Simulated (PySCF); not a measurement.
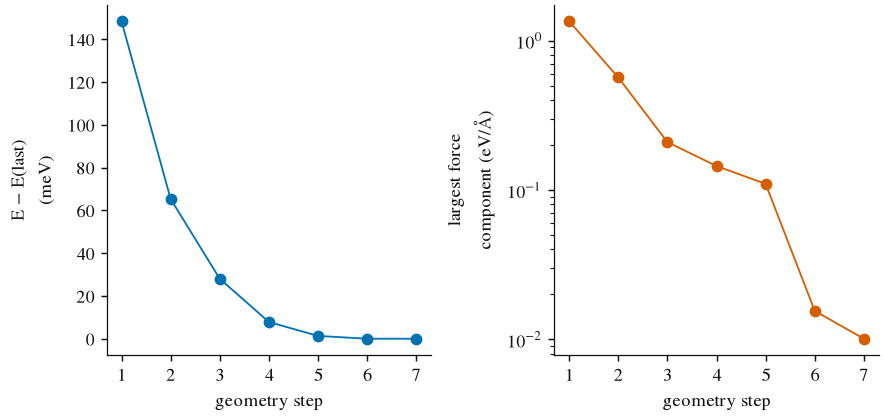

History of a geometry optimisation. The start has point group C2v, which is kept. A held symmetry can leave a saddle point.

- system: RuCl2 molecule
- method: RKS-based PBE0, Ru def2-TZVP with ECP28, Cl def2-TZVP; non-relativistic Hamiltonian with scalar-relativistic core potentials; density fitting in PySCF

Question: How did it end, and what did it gain?

Answer: The optimisation met its thresholds at geometry 7, counting the start as the first. The energy fell by about 150 meV from the first step to the last. The largest force component goes from about 1.3 eV/Å at the start to 0.01 eV/Å at the end.

Question: By which step was nine tenths of the energy gained?

Answer: By step 4 of 7.

The PySCF run behind this (3 atoms in its input) needed 18 s on 2 threads of Arm Neoverse V1. The host was shared with other jobs, which can slow a run.
